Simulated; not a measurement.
# Run report: Ir, single-point calculation

Ir (9 atoms in the cell), computed with DFT, PBE, plane waves, PAW, no spin polarisation (unnamed code).

The structure was built on a prototype by a generator; it need not be a known phase.

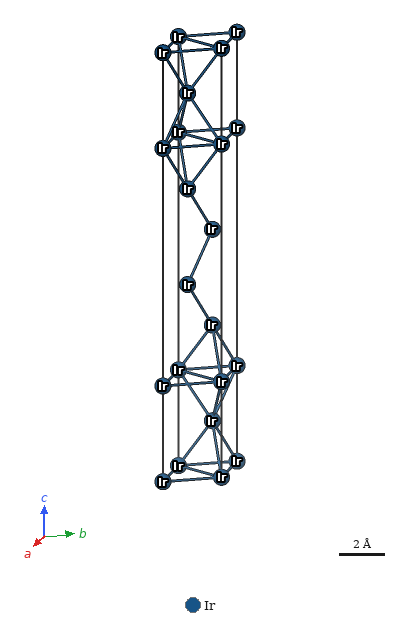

The structure (ball-and-stick view of the cell of the calculation, seen slightly off an axis).

**Input**
```yaml
crystal:
  lattice:
    - [2.7393804716, 0.0, 0.0]
    - [-1.3696902358, 2.372373079, 0.0]
    - [0.0, 0.0, 20.1350143186]
  atoms:
    - { symbol: Ir, position: [0.0, 0.0, 0.0] }
    - { symbol: Ir, position: [0.3333333333, 0.6666666667, 0.1102681288] }
    - { symbol: Ir, position: [0.0, 0.0, 0.2230652045] }
    - { symbol: Ir, position: [0.3333333333, 0.6666666667, 0.3333333333] }
    - { symbol: Ir, position: [0.6666666667, 0.3333333333, 0.4436014622] }
    - { symbol: Ir, position: [0.3333333333, 0.6666666667, 0.5563985378] }
    - { symbol: Ir, position: [0.6666666667, 0.3333333333, 0.6666666667] }
    - { symbol: Ir, position: [0.0, 0.0, 0.7769347955] }
    - { symbol: Ir, position: [0.6666666667, 0.3333333333, 0.8897318712] }
kpoints:
  mp_grid: { grid: [14, 14, 2] }
hamiltonian:
  xc: pbe
  pseudopotentials: { kind: paw, source: jth }
scf:
  occupations: { method: gaussian, width: 0.1 }
  eigensolver: { kind: davidson }
output:
  forces: true
  eigenvalues: true
  stress: true
```

Hardware: 1 thread of Intel Xeon (Sapphire Rapids), 128 GiB of memory available, shared host.

Run as:
```bash
dft run input.yaml --threads 1 --pin off --max-ram 2560MiB --backend cpu --events-out ev --progress --plain --runs-dir out
```

**Output**
```
Warning: [file] the checks of this Ir dataset prove no rule for summing its radial tables, as where they were carried onto another mesh than they were made on, and Gregory's rule is taken, under which a leading mesh point left out moves its sums only by what lay on the interval it spanned. That does not make them correct, and they differ from Quantum ESPRESSO's on this file; a re-export a fraction of a mesh step off can move them. hamiltonian.pseudopotentials.radial_quadrature: simpson_from_first_knot sums it by `pw.x`'s rule; on a PAW file no value gives `pw.x`'s numbers. What more to know: hamiltonian.pseudopotentials.radial_quadrature, in the input reference
Engine: dft, x86_64-unknown-linux-gnu
Pseudopotentials: kind: paw
Pseudopotential: Ir, paw, valence charge 15, recommended cutoff 720 eV (normal), Ir.paw
Functional definition: PBE
  parameter kappa = 0.804
  parameter beta = 0.06672455060314922
  exchange = pbe_x(kappa = kappa, mu = beta*pi^2/3)
  correlation = pbe_c(beta = beta)
Crystal: 9 atoms, lattice volume = 130.854 Å³
Basis set: ecut = 720 eV, 5603 PW (Γ), exchange–correlation on 48×48×360 points (8 copies of the dense FFT grid, shifted against one another)
Bands: 81, of which v1, the nominal top of the filled ones, is band 68 counted from 1 (67 counted from 0)
Symmetry: 36 space group operations
Space group: R-3m (ITA 166), of the structure as read, at distance tolerance 5.1e-5 Å
k-points: 48 of 392
Non-local potential: Ir, projectors of the file, l = 0: 2, l = 1: 2, l = 2: 2
PAW form: soft (Blöchl's): semilocal exchange-correlation on the pseudo side does not see the compensation charge
PAW one-centre angular grid: Ir, 590 points (default); XC on 64 Gauss nodes
Initial density: superposition of atomic densities (chi_scale 0.1, normalization cell)
Initial wavefunctions: pseudopotential atomic-orbital guess
Functional: x = pbe(κ = 0.804, μ = 0.2195149727645171), c = pbe(β = 0.06672455060314922)
SCF iter   1: F=—  HF=-100438.116385 eV  |F-HF|=—  |Δ(HF+E_count)|=         —  Δρ=1.06e-1  dr2=1.46e1  ethr=1.00e-1  ⟨swp⟩=4.3  Hψ=14048  notcnv=0
preconditioner: auto → Kerker (q_TF=auto, 2.743 Å⁻¹)  [metal: Δε(μ)=0.014 eV  Ē_g=6.386 eV  σ=0.100 eV  W_gap=0.08  n_scr=46 (ndim 8)  ℏωp=29.2 eV  f_vac=0.000  D(μ)=9.65/eV (n_scr^D=124)]
SCF iter   2: F=—  HF=-100435.072318 eV  |F-HF|=—  |Δ(HF+E_count)|=    3.04e0  Δρ=6.05e-2  dr2=4.82e0  ethr=1.08e-2  ⟨swp⟩=2.3  Hψ=7799  notcnv=0
iter 3 solved again at ethr=1.30e-5 eV; its pass at ethr=3.57e-3 eV (dr2=1.75e-2 eV) is discarded
SCF iter   3: F=—  HF=-100433.450604 eV  |F-HF|=—  |Δ(HF+E_count)|=    1.62e0  Δρ=6.23e-3  dr2=2.17e-2  ethr=1.30e-5  ⟨swp⟩=7.3  Hψ=25608  notcnv=0  defer=48
SCF iter   4: F=—  HF=-100433.483249 eV  |F-HF|=—  |Δ(HF+E_count)|=   3.26e-2  Δρ=2.75e-3  dr2=1.04e-2  ethr=1.30e-5  ⟨swp⟩=6.2  Hψ=13190  notcnv=0  defer=50
SCF iter   5: F=—  HF=-100433.479422 eV  |F-HF|=—  |Δ(HF+E_count)|=   3.83e-3  Δρ=5.08e-4  dr2=1.76e-4  ethr=7.73e-6  ⟨swp⟩=3.5  Hψ=10138  notcnv=0  defer=5
SCF iter   6: F=—  HF=-100433.479571 eV  |F-HF|=—  |Δ(HF+E_count)|=   1.49e-4  Δρ=1.54e-4  dr2=1.98e-5  ethr=1.31e-7  ⟨swp⟩=3.4  Hψ=8279  notcnv=0  defer=3
SCF iter   7: F=—  HF=-100433.479497 eV  |F-HF|=—  |Δ(HF+E_count)|=   7.40e-5  Δρ=3.90e-5  dr2=1.56e-6  ethr=1.47e-8  ⟨swp⟩=4.8  Hψ=8377  notcnv=0  defer=3
SCF iter   8: F=-100433.479497 eV  HF=-100433.479497 eV  |F-HF|=6.66e-8  |Δ(HF+E_count)|=   4.64e-8  Δρ=7.06e-6  dr2=7.48e-8  ethr=1.16e-9  ⟨swp⟩=4.8  Hψ=10581  notcnv=0  defer=5
the search or the solves at the SCF's close seem to have found levels that the self-consistency loop had missed (the run counts 1). By its estimate they hold under 1e-12 electrons; where the run keeps them, the occupations were computed again with them
SCF 1 converged in 8 iterations: F = -100433.479497 eV  dr2 = 7.48e-8
  Residual-converged pass: ⟨swp⟩=5.4  Hψ=13387  notcnv=0  reapply=1  max |occ|·‖R‖ = 6.6e-6 eV (tolerance 6.7e-6 eV)  dr2=7.28e-8  dr2_onsite=1.61e-8  max |Δocc| = 1.5e-8
  greatest PAW one-centre occupation: 0.998 electrons in one spin orbital (limit 2), on the Ir atom at site 6 (counted from 0), in its partial waves of l = 1
SCF converged after 8 iterations
Free energy (F): -100433.479497 eV
Harris-Foulkes:  -100433.479497 eV  (|F-HF|=6.66e-8)
Internal energy: -100433.427557 eV  (E = F + TS)
E sigma→0 (E₀):  -100433.453527 eV
Entropy (-TS):   -0.051940 eV (-5.771 meV/atom)
Fermi energy:    24.404176 eV
--- Per-component energies (eV) ---
  E_band       = 285.178213
  E_kinetic    = 2353.631439
  E_local      = -6972.125847  (includes V_loc(G=0)·N_el)
  E_nonlocal   = 3903.517794
  E_hartree    = 2069.333331
  E_xc         = -882.267309
  E_vxc        = -1080.314267  (∫ρ·V_xc dr)
  E_paw        = -83654.934022  (= ΣΔE_a)
  E_vpaw       = -2058.188243  (= ΣTr[D̂ρ^β])
  E_aug_tail   = 0.000444  (compensation charges beyond the density's cutoff)
  E_ewald      = -17250.583388
  E_smearing   = -0.051940  (= −TS)
  E_closure    = 0.000000  (closes the sum)
  Σ components = -100433.479497   (vs F -100433.479497, Δ=0.00e0)
--- Forces (eV/Å), atoms counted from 1 ---
  atom   1  Ir     0.00000000    -0.00000000     0.00000000
  atom   2  Ir     0.00000000    -0.00000000     0.05858897
  atom   3  Ir    -0.00000000     0.00000000    -0.05858897
  atom   4  Ir     0.00000000     0.00000000     0.00000000
  atom   5  Ir     0.00000000    -0.00000000     0.05858897
  atom   6  Ir    -0.00000000     0.00000000    -0.05858897
  atom   7  Ir     0.00000000     0.00000000    -0.00000000
  atom   8  Ir     0.00000000    -0.00000000     0.05858897
  atom   9  Ir    -0.00000000     0.00000000    -0.05858897
  max |Σ_I F_I| component: 3.70e-17 eV/Å
--- Stress (GPa, compression-positive) ---
        0.081658       0.000000      -0.000000
        0.000000       0.081658       0.000000
       -0.000000       0.000000      -0.629031
  P = ⅓ Tr σ = -0.1552 GPa (-1.552 kbar)
--- Band table (eV; the first three rows and the last of 48) ---
  k-point 0: bands = ["-25.6700", "-25.6700", "-25.5660", "-25.4529", "-25.2643", "-25.2643", "-25.0648", "-25.0648", "-25.0648", "-25.0648", "-25.0561", "-25.0561", "-25.0496", "-25.0496", "-25.0149", "-25.0149", "-24.9959", "-24.9959", "-24.9959", "-24.9959", "-24.9647", "-24.9640", "-24.9640", "-24.9640", "-24.9640", "-24.9536", "-24.9536", "13.5235", "14.0472", "14.0472", "15.3576", "15.3576", "16.3871", "16.4012", "16.5559", "16.5559", "20.1162", "20.1162", "20.4165", "20.4165", "20.5876", "20.5876", "20.6397", "20.6447", "20.6447", "20.6447", "20.6447", "20.7655", "20.7655", "20.7655", "20.7655", "20.8909", "20.8909", "20.9554", "21.0487", "21.1288", "21.1288", "21.1776", "21.1776", "21.1776", "21.1776", "22.6407", "22.6407", "22.8692", "22.8692", "22.8692", "22.8692", "23.1455", "23.1455", "23.6749", "23.6749", "23.6749", "23.6749", "24.1720", "24.1720", "24.6211", "24.6211", "24.9127", "24.9127", "24.9127", "24.9127"]
  k-point 1: bands = ["-25.6894", "-25.6163", "-25.6163", "-25.3806", "-25.3806", "-25.1654", "-25.1291", "-25.0669", "-25.0669", "-25.0595", "-25.0595", "-25.0595", "-25.0595", "-25.0088", "-25.0088", "-25.0088", "-25.0088", "-24.9868", "-24.9868", "-24.9867", "-24.9867", "-24.9710", "-24.9710", "-24.9564", "-24.9564", "-24.9564", "-24.9564", "13.6579", "13.6579", "14.6021", "14.6932", "15.9996", "15.9996", "16.5361", "16.5361", "16.5522", "20.1606", "20.2676", "20.3257", "20.3257", "20.5810", "20.5810", "20.6062", "20.6062", "20.6262", "20.6262", "20.6262", "20.6262", "20.7954", "20.7954", "20.7954", "20.7954", "20.8429", "20.8429", "21.1204", "21.1204", "21.1858", "21.1858", "21.1858", "21.1858", "22.0602", "22.0602", "22.6896", "22.6896", "22.6896", "22.6896", "23.0657", "23.0657", "23.4310", "23.4310", "23.6516", "23.9990", "23.9990", "23.9990", "23.9990", "24.7461", "24.7461", "24.7461", "24.7461", "24.9798", "24.9798"]
  k-point 2: bands = ["-25.6598", "-25.6596", "-25.5610", "-25.4496", "-25.2703", "-25.2697", "-25.0953", "-25.0894", "-25.0798", "-25.0741", "-25.0718", "-25.0641", "-25.0627", "-25.0612", "-25.0389", "-25.0220", "-25.0190", "-25.0116", "-25.0061", "-24.9987", "-24.9832", "-24.9820", "-24.9794", "-24.9719", "-24.9691", "-24.9668", "-24.9586", "13.7204", "14.2365", "14.2374", "15.5400", "15.5410", "16.5809", "16.5941", "16.7357", "16.7378", "19.9411", "19.9608", "20.2996", "20.3057", "20.3553", "20.3951", "20.5985", "20.6087", "20.6095", "20.6704", "20.7020", "20.7244", "20.7310", "20.7682", "20.7974", "20.8758", "20.9180", "21.0435", "21.1131", "21.1187", "21.1549", "21.2451", "21.3194", "21.3297", "21.3441", "22.2171", "22.4776", "22.4831", "22.5617", "22.5854", "22.8737", "23.0021", "23.0158", "23.4573", "23.5364", "23.8336", "23.9027", "24.1926", "24.4876", "24.6282", "24.8805", "24.9493", "24.9548", "25.7315", "25.7620"]
  k-point 47: bands = ["-25.5450", "-25.5450", "-25.5397", "-25.5207", "-25.5102", "-25.5102", "-25.4705", "-25.4705", "-25.4552", "-25.4183", "-25.3992", "-25.3992", "-25.3801", "-25.3587", "-25.3587", "-25.3045", "-25.3045", "-25.2739", "-25.2390", "-25.2390", "-25.2135", "-25.1451", "-25.1220", "-25.1220", "-25.1147", "-25.1120", "-25.1120", "18.0428", "18.0428", "18.1127", "18.1864", "18.3048", "18.3048", "18.5746", "18.7403", "18.7403", "18.8065", "18.8065", "19.0618", "19.0618", "19.0888", "19.1181", "19.5087", "19.5283", "19.5283", "20.2051", "20.2615", "20.2615", "20.4141", "20.4395", "20.4395", "20.6733", "20.7472", "20.7472", "22.0005", "22.0283", "22.0283", "22.4258", "22.4258", "22.6536", "23.4689", "23.7013", "23.7013", "24.4705", "24.4705", "24.4812", "24.7866", "24.7881", "24.7881", "24.9529", "24.9529", "24.9754", "29.0089", "29.0345", "29.0345", "29.1553", "29.6430", "29.6430", "29.6638", "29.7007", "29.7007"]
```

**Key numbers**

```json
{"quantity": "outcome", "value": "converged"}
{"quantity": "space group (tolerance 0.01 Å)", "value": "R-3m (166)"}
{"quantity": "electrons treated", "value": "135"}
{"quantity": "free energy", "value": "−100433.4795 eV"}
{"quantity": "Fermi energy", "value": "24.404 eV"}
{"quantity": "gap on the k-point mesh", "value": "none (metallic)"}
{"quantity": "pressure", "value": "−0.16 GPa"}
{"quantity": "largest force (length of the vector)", "value": "0.059 eV/Å"}
{"quantity": "wall time", "value": "75 s"}
{"quantity": "peak memory", "value": "0.87 GiB"}
```

**Remarks**

Settings chosen away from the usual ones: scf.eigensolver.kind set to davidson; hamiltonian.pseudopotentials set to {"kind": "paw", "source": "jth"}; kpoints.mp_grid.grid set to [14, 14, 2] (from [18, 18, 3]); basis.ecutwfc removed. These settings are looser than, or depart from, a standard set-up, so the numbers are not reference values for this system. Spin–orbit coupling is left out, which matters for Ir.
